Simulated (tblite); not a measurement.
**CrN₂H₄O₂: saddle-point search**

CrN₂H₄O₂ (CrO2(NH2)2), SMILES [NH2][Cr]([NH2])(=[O])=[O], computed with GFN2-xTB saddle search (eigenvector following) and harmonic vibrations, gas phase (tblite 0.8.0).

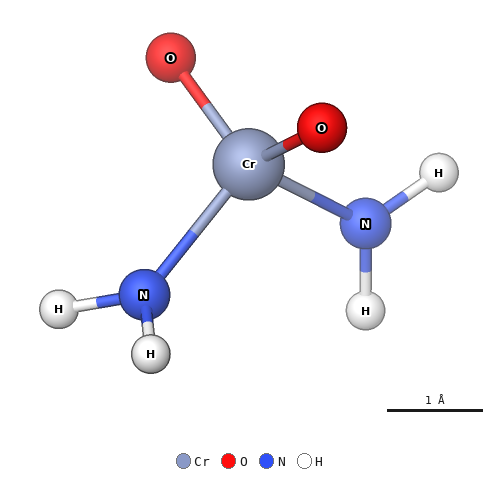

Figure 1. The input geometry (ball-and-stick view, seen at a tilt). Sticks mark near contacts.

**The input**
```
{"job": {"xc": "GFN2-xTB", "basis": "xTB", "kind": "saddle"}, "charge": 0, "multiplicity": 1}
Cr     0.505403    -0.016802     0.456799
O      0.198955    -0.086978     1.981156
O      2.001413     0.062705     0.036233
N     -0.321086     1.465225    -0.214125
H     -0.098938     2.425663     0.030835
H     -1.112777     1.471237    -0.848128
N     -0.261602    -1.424022    -0.343809
H      0.104449    -1.917272    -1.157552
H     -1.015818    -1.979755     0.058591
```

The first line tells a small driver script what to run in tblite; the rest is the geometry in Å.

Hardware: 1 CPU thread, shared host.

Launched with:
```bash
OMP_NUM_THREADS=1 python <driver script> task.json out
```

**Output**
```
step      E/eV     max force
  0    -489.91707   0.0442
  1    -489.91517   0.0830
  2    -489.91530   0.0185
  3    -489.91526   0.0191
  4    -489.91526   0.0022
lowest wavenumbers (cm-1): -454.3 204.2 226.8 266.1 268.0 301.7
```

**Trajectory as extended XYZ (Å, eV, eV/Å), 5 frames, from step=0 to step=4**
```
9
Properties=species:S:1:pos:R:3:forces:R:3 step=0 energy=-489.91707
Cr    0.5054   -0.0168    0.4568    0.0210  -0.0020  -0.0110
O     0.1990   -0.0870    1.9812   -0.0220  -0.0080   0.0040
O     2.0014    0.0627    0.0362    0.0020   0.0140   0.0160
N    -0.3211    1.4652   -0.2141    0.0160   0.0020   0.0080
H    -0.0989    2.4257    0.0308    0.0220   0.0010  -0.0370
H    -1.1128    1.4712   -0.8481   -0.0350   0.0100   0.0250
N    -0.2616   -1.4240   -0.3438   -0.0080  -0.0040   0.0020
H     0.1044   -1.9173   -1.1576   -0.0100   0.0050   0.0000
H    -1.0158   -1.9798    0.0586    0.0120  -0.0180  -0.0070
9
Properties=species:S:1:pos:R:3:forces:R:3 step=1 energy=-489.91517
Cr    0.5022   -0.0169    0.4562    0.0100   0.0030   0.0110
O     0.2102   -0.0775    1.9841    0.0000   0.0010  -0.0080
O     1.9956    0.0550    0.0228   -0.0060   0.0000   0.0000
N    -0.3309    1.4673   -0.2020   -0.0560   0.0010  -0.0510
H    -0.1171    2.4260    0.0572   -0.0060  -0.0060  -0.0050
H    -1.0823    1.4809   -0.8867    0.0610   0.0050   0.0560
N    -0.2664   -1.4271   -0.3387   -0.0050  -0.0060  -0.0020
H     0.1001   -1.9127   -1.1569   -0.0010   0.0010   0.0020
H    -1.0114   -1.9950    0.0639    0.0030   0.0020  -0.0020
9
Properties=species:S:1:pos:R:3:forces:R:3 step=2 energy=-489.91530
Cr    0.5032   -0.0169    0.4563    0.0030   0.0000  -0.0040
O     0.2078   -0.0780    1.9832   -0.0040  -0.0020   0.0020
O     1.9968    0.0557    0.0250    0.0020   0.0030   0.0030
N    -0.3285    1.4667   -0.2055    0.0120   0.0010   0.0140
H    -0.1150    2.4256    0.0530    0.0050  -0.0010  -0.0080
H    -1.0874    1.4791   -0.8780   -0.0170   0.0020  -0.0070
N    -0.2655   -1.4266   -0.3396   -0.0010   0.0000   0.0010
H     0.1013   -1.9137   -1.1567   -0.0020   0.0010   0.0000
H    -1.0127   -1.9919    0.0624    0.0020  -0.0040  -0.0010
9
Properties=species:S:1:pos:R:3:forces:R:3 step=3 energy=-489.91526
Cr    0.5024   -0.0169    0.4565    0.0020   0.0000   0.0020
O     0.2097   -0.0774    1.9840    0.0000   0.0000  -0.0010
O     1.9956    0.0553    0.0229   -0.0010   0.0000   0.0000
N    -0.3311    1.4669   -0.2023   -0.0130  -0.0010  -0.0130
H    -0.1170    2.4256    0.0562    0.0000   0.0010   0.0000
H    -1.0819    1.4810   -0.8853    0.0140   0.0000   0.0130
N    -0.2663   -1.4271   -0.3387   -0.0010  -0.0010   0.0000
H     0.1000   -1.9126   -1.1570    0.0000   0.0000   0.0000
H    -1.0114   -1.9949    0.0637    0.0010   0.0000  -0.0010
9
Properties=species:S:1:pos:R:3:forces:R:3 step=4 energy=-489.91526
Cr    0.5025   -0.0169    0.4564    0.0000   0.0000   0.0000
O     0.2096   -0.0769    1.9839    0.0000   0.0000   0.0000
O     1.9956    0.0550    0.0228    0.0000   0.0000   0.0000
N    -0.3308    1.4670   -0.2028    0.0010   0.0000   0.0020
H    -0.1174    2.4256    0.0567    0.0000  -0.0010  -0.0010
H    -1.0816    1.4810   -0.8850   -0.0010   0.0000  -0.0010
N    -0.2664   -1.4271   -0.3387    0.0000   0.0000   0.0000
H     0.0999   -1.9124   -1.1570    0.0000   0.0000   0.0000
H    -1.0113   -1.9952    0.0637    0.0000   0.0000   0.0000
```

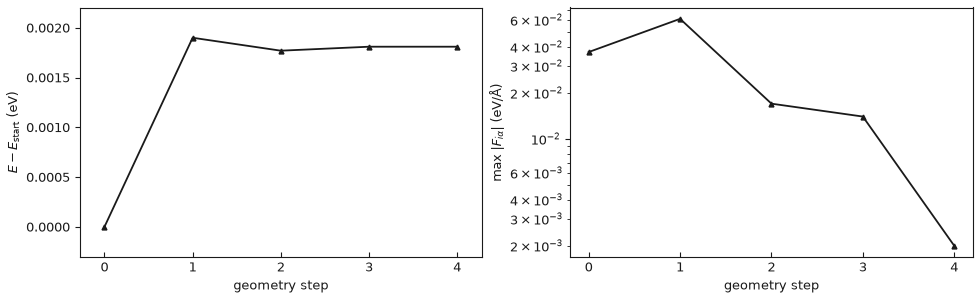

Figure 2. Progress of the saddle-point search, step by step (steps are counted from 0).

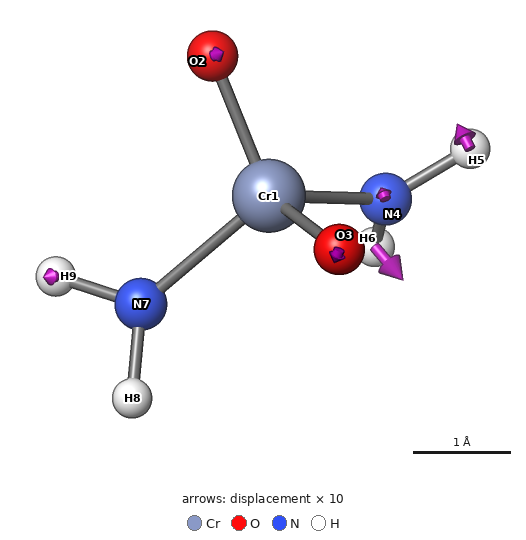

Figure 3. The starting structure with the displacements as pink arrows, magnified 10 times (ball-and-stick view, seen at a tilt). The two geometries are laid on each other by the best rigid fit. H6 moves most after the best rigid fit: 0.049 Å. By element the largest moves are H 0.049 Å, O 0.017 Å, N 0.015 Å, Cr 0.003 Å. Over 4 geometry steps the energy rises by 0.002 eV. The largest force component goes from 0.037 to 0.002 eV/Å. (Atoms are counted from 1 in the order of the input.)

**Results in brief**

- outcome: converged
- total energy: −489.9153 eV
- point group: Cs
- wall time: 0.65 s
- peak memory: 0.19 GiB

Hardware used: one thread of Arm Neoverse V2. The machine was shared with other jobs.
